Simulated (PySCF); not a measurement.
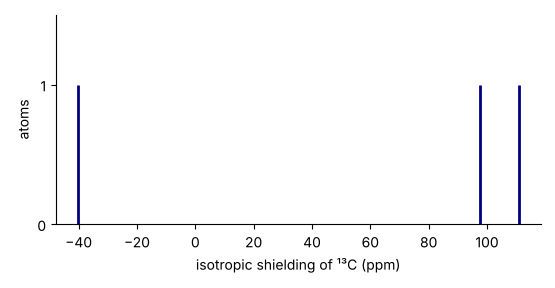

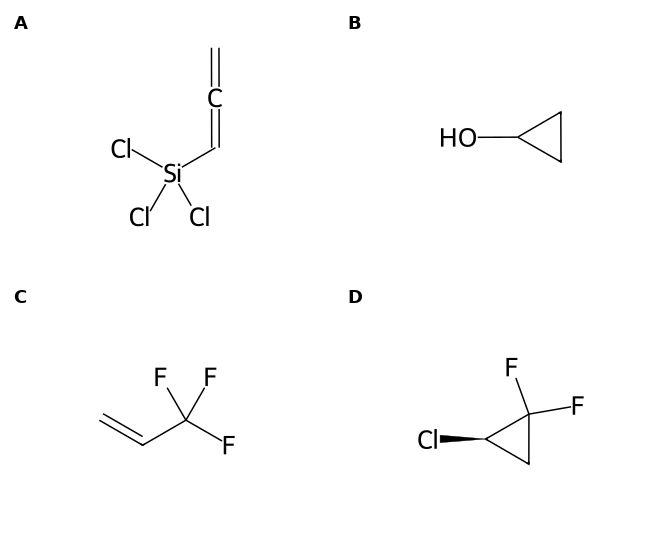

The sticks are computed shieldings of one of the molecules, for one fixed geometry (GFN2-xTB) with near-equal lines merged to their mean. Low shielding means a high chemical shift. Method: GIAO PBE0/pcSseg-1 NMR shielding, non-relativistic, gas phase (PySCF 2.14.0).

Which molecule gives this pattern?

A, `C=C=C[Si](Cl)(Cl)Cl`. Its 3 C atoms give lines at −40.3, 97.5, 110.8 ppm.

The geometry is semi-empirical. Around Si such bond lengths and angles can be off by a tenth of an ångström or more and by several degrees, and values that hang on the shape move with them.

Timing: 4 timed runs behind this (PBE0/pcSseg-1 NMR shielding; inputs of 9 to 10 atoms) took 6.6 to 14 s of wall time each, on one thread (processor not recorded).
